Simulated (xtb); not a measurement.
# GFN2-xTB run of C3H2ClFO (SMILES FC1OC=C1Cl)

Aim: the vertical singlet–triplet gap of C3H2ClFO at GFN2-xTB, from 2 runs. 

The calculation is run with xtb 6.7.1.

18 further runs of the same task are left out: 18 set aside as unsound or not needed.

## 1. The molecule

C3H2ClFO: 8 atoms, total charge 0, spin state singlet. As SMILES, `FC1OC=C1Cl`. The shape is that of a GFN2-xTB optimisation.

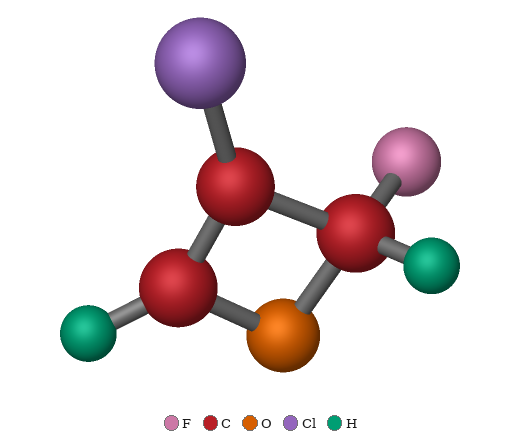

Viewed from a chosen angle; fluorine pink, carbon red, oxygen orange, chlorine purple, hydrogen teal.

## 2. Energy and gradient at GFN2-xTB

The input, detailed.inp:

```
$chrg 0
$spin 0
$end
```

The input, coord:

```
$coord
      2.445022146347      2.731164476138     -0.933468013781  f
      1.515125714941      0.742719058762      0.340755414793  c
      1.613826110430     -1.538218168184     -1.099423762046  o
     -0.998531284252     -1.724809725730     -0.899358457232  c
     -1.333938774112      0.418309774947      0.399053465737  c
     -3.722817157297      2.068343037925      1.717175232186  cl
      2.535086493447      0.577349125596      2.132896082343  h
     -2.053773249505     -3.274857579454     -1.657629961999  h
$end
```

Run with:

```
$ xtb coord -I detailed.inp --grad --gfn 2 --parallel 1 > coord.out 2> xtb.err
```

Log:

```text
* xtb version 6.7.1
   ID    Z sym.   atoms
    1    9 f      1
    2    6 c      2, 4, 5
    3    8 o      3
    4   17 cl     6
    5    1 h      7, 8

           -------------------------------------------------
          |                Calculation Setup                |
           -------------------------------------------------

          program call               : xtb coord -I detailed.inp --grad --gfn 2 --parallel 1
          coordinate file            : coord
          omp threads                :                     1

           -------------------------------------------------
          |                 G F N 2 - x T B                 |
           -------------------------------------------------

      * Hamiltonian:
        H0-scaling (s, p, d)           1.850000    2.230000    2.230000
        zeta-weighting                 0.500000
      * Dispersion:
        s8                             2.700000
        a1                             0.520000
        a2                             5.000000
        s9                             5.000000
      * Repulsion:
        kExp                           1.500000    1.000000
        rExp                           1.000000
      * Coulomb:
        alpha                          2.000000
        third order                    shell-resolved
        anisotropic                    true
        a3                             3.000000
        a5                             4.000000
        cn-shift                       1.200000
        cn-exp                         4.000000
        max-rad                        5.000000

          ...................................................
          :                      SETUP                      :
          :.................................................:
          :  # basis functions                  32          :
          :  # atomic orbitals                  31          :
          :  # shells                           15          :
          :  # electrons                        34          :
          :  max. iterations                   250          :
          :  Hamiltonian                  GFN2-xTB          :
          :  restarted?                      false          :
          :  GBSA solvation                  false          :
          :  PC potential                    false          :
          :  electronic temp.          300.0000000     K    :
          :  accuracy                    1.0000000          :
          :  -> integral cutoff          0.2500000E+02      :
          :  -> integral neglect         0.1000000E-07      :
          :  -> SCF convergence          0.1000000E-05 Eh   :
          :  -> wf. convergence          0.1000000E-03 e    :
          :  Broyden damping             0.4000000          :
          :  net charge                          0          :
          :  unpaired electrons                  0          :
          ...................................................

 iter      E             dE          RMSdq      gap      omega  full diag
   1    -20.8338529 -0.208339E+02  0.536E+00    4.40       0.0  T
   2    -20.8533885 -0.195356E-01  0.284E+00    4.12       1.0  T
   3    -20.8530898  0.298696E-03  0.108E+00    4.16       1.0  T
   4    -20.8539610 -0.871222E-03  0.372E-01    4.14       1.0  T
   5    -20.8547607 -0.799689E-03  0.143E-01    4.15       1.0  T
   6    -20.8548008 -0.401268E-04  0.814E-02    4.15       1.0  T
   7    -20.8548125 -0.116505E-04  0.468E-02    4.15       1.0  T
   8    -20.8548184 -0.591807E-05  0.303E-02    4.15       1.2  T
   9    -20.8548216 -0.324295E-05  0.121E-02    4.15       2.9  T
  10    -20.8548221 -0.445349E-06  0.542E-03    4.15       6.5  T
  11    -20.8548221 -0.680405E-07  0.228E-03    4.15      15.5  T
  12    -20.8548222 -0.868884E-08  0.137E-03    4.15      25.8  T
  13    -20.8548222 -0.660908E-08  0.334E-04    4.15     105.7  T
  14    -20.8548222 -0.336097E-09  0.133E-04    4.15     265.1  T

   *** convergence criteria satisfied after 14 iterations ***

         #    Occupation            Energy/Eh            Energy/eV
      -------------------------------------------------------------
         1        2.0000           -1.0815967             -29.4317
       ...           ...                  ...                  ...
        11        2.0000           -0.5356683             -14.5763
        12        2.0000           -0.5315670             -14.4647
        13        2.0000           -0.5022815             -13.6678
        14        2.0000           -0.4928203             -13.4103
        15        2.0000           -0.4875432             -13.2667
        16        2.0000           -0.4448377             -12.1046
        17        2.0000           -0.4156605             -11.3107 (HOMO)
        18                         -0.2630339              -7.1575 (LUMO)
        19                         -0.1646670              -4.4808
        20                         -0.0569911              -1.5508
        21                         -0.0162690              -0.4427
        22                         -0.0087088              -0.2370
       ...                                ...                  ...
        31                          0.6879229              18.7193
      -------------------------------------------------------------
                  HL-Gap            0.1526267 Eh            4.1532 eV
             Fermi-level           -0.3393472 Eh           -9.2341 eV

 SCC (total)                   0 d,  0 h,  0 min,  0.004 sec
 SCC setup                      ...        0 min,  0.000 sec (  1.483%)
 Dispersion                     ...        0 min,  0.000 sec (  0.822%)
 classical contributions        ...        0 min,  0.000 sec (  0.288%)
 integral evaluation            ...        0 min,  0.000 sec ( 13.585%)
 iterations                     ...        0 min,  0.002 sec ( 57.898%)
 molecular gradient             ...        0 min,  0.001 sec ( 24.504%)
 printout                       ...        0 min,  0.000 sec (  1.234%)

         :::::::::::::::::::::::::::::::::::::::::::::::::::::
         ::                     SUMMARY                     ::
         :::::::::::::::::::::::::::::::::::::::::::::::::::::
         :: total energy             -20.724236635317 Eh    ::
         :: gradient norm              0.000239191953 Eh/a0 ::
         :: HOMO-LUMO gap              4.153182810700 eV    ::
         ::.................................................::
         :: SCC energy               -20.854819923413 Eh    ::
         :: -> isotropic ES            0.030658164707 Eh    ::
         :: -> anisotropic ES         -0.000803678652 Eh    ::
         :: -> anisotropic XC         -0.005895099127 Eh    ::
         :: -> dispersion             -0.004883816425 Eh    ::
         :: repulsion energy           0.130583288096 Eh    ::
         :: add. restraining           0.000000000000 Eh    ::
         :: total charge              -0.000000000000 e     ::
         :::::::::::::::::::::::::::::::::::::::::::::::::::::

           -------------------------------------------------
          |                Property Printout                |
           -------------------------------------------------

    * Orbital Energies and Occupations

         #    Occupation            Energy/Eh            Energy/eV
      -------------------------------------------------------------
         1        2.0000           -1.0815967             -29.4317
       ...           ...                  ...                  ...
         5        2.0000           -0.6763523             -18.4045
         6        2.0000           -0.6211908             -16.9035
         7        2.0000           -0.6120228             -16.6540
         8        2.0000           -0.6029786             -16.4079
         9        2.0000           -0.5918366             -16.1047
        10        2.0000           -0.5441104             -14.8060
        11        2.0000           -0.5356683             -14.5763
        12        2.0000           -0.5315670             -14.4647
        13        2.0000           -0.5022815             -13.6678
        14        2.0000           -0.4928203             -13.4103
        15        2.0000           -0.4875432             -13.2667
        16        2.0000           -0.4448377             -12.1046
        17        2.0000           -0.4156605             -11.3107 (HOMO)
        18                         -0.2630339              -7.1575 (LUMO)
        19                         -0.1646670              -4.4808
        20                         -0.0569911              -1.5508
        21                         -0.0162690              -0.4427
        22                         -0.0087088              -0.2370
        23                         -0.0084736              -0.2306
        24                          0.0018062               0.0491
        25                          0.0265503               0.7225
        26                          0.0556835               1.5152
        27                          0.1191589               3.2425
        28                          0.1513669               4.1189
       ...                                ...                  ...
        31                          0.6879229              18.7193
      -------------------------------------------------------------
                  HL-Gap            0.1526267 Eh            4.1532 eV
             Fermi-level           -0.3393472 Eh           -9.2341 eV

     #   Z          covCN         q      C6AA      α(0)
     1   9 f        0.784    -0.197    11.208     3.955
     2   6 c        4.073     0.276    16.349     5.743
     3   8 o        1.813    -0.267    18.398     5.792
     4   6 c        3.307     0.086    24.309     7.879
     5   6 c        2.962     0.038    27.146     8.546
     6  17 cl       0.902    -0.102   102.307    15.474
     7   1 h        0.924     0.074     2.039     2.233
     8   1 h        0.926     0.092     1.863     2.135

 Mol. C6AA /au·bohr⁶  :       1196.280052
 Mol. C8AA /au·bohr⁸  :      33784.676439
 Mol. α(0) /au        :         51.756243

Wiberg/Mayer (AO) data.
largest (>0.10) Wiberg bond orders for each atom

 ---------------------------------------------------------------------------
     #   Z sym  total        # sym  WBO       # sym  WBO       # sym  WBO
 ---------------------------------------------------------------------------
     1   9 f    1.076 --     2 c    0.970
     2   6 c    3.888 --     1 f    0.970     5 c    0.962     3 o    0.950
                             7 h    0.943
     3   8 o    2.172 --     4 c    1.025     2 c    0.950     5 c    0.117
     4   6 c    3.914 --     5 c    1.753     3 o    1.025     8 h    0.960
                             6 cl   0.111
     5   6 c    3.896 --     4 c    1.753     6 cl   1.025     2 c    0.962
                             3 o    0.117
     6  17 cl   1.205 --     5 c    1.025     4 c    0.111
     7   1 h    0.994 --     2 c    0.943
     8   1 h    0.992 --     4 c    0.960
 ---------------------------------------------------------------------------

Topologies differ in total number of bonds
Writing topology from bond orders to xtbtopo.mol

molecular dipole:
                 x           y           z       tot (Debye)
 q only:       -0.251      -0.524       0.341
   full:       -0.410      -0.501       0.495       2.072
molecular quadrupole (traceless):
                xx          xy          yy          xz          yz          zz
 q only:       -1.029       1.936      -0.251       3.733       0.733       1.280
  q+dip:       -0.905       1.200      -0.738       4.894       1.805       1.643
   full:       -0.575       0.926      -0.892       4.351       1.479       1.467

           -------------------------------------------------
          | TOTAL ENERGY              -20.724236635317 Eh   |
          | GRADIENT NORM               0.000239191953 Eh/α |
          | HOMO-LUMO GAP               4.153182810700 eV   |
           -------------------------------------------------

------------------------------------------------------------------------
------------------------------------------------------------------------
 total:
 * wall-time:     0 d,  0 h,  0 min,  0.009 sec
 *  cpu-time:     0 d,  0 h,  0 min,  0.009 sec
 * ratio c/w:     1.000 speedup
 SCF:
 * wall-time:     0 d,  0 h,  0 min,  0.004 sec
 *  cpu-time:     0 d,  0 h,  0 min,  0.004 sec
 * ratio c/w:     1.000 speedup
```

Standard error:

```text
normal termination of xtb
```

Wall time 0.021 s (1 thread of AMD EPYC 9R45 (Zen 5), shared host).

(Part 1 of 2 ends here.)
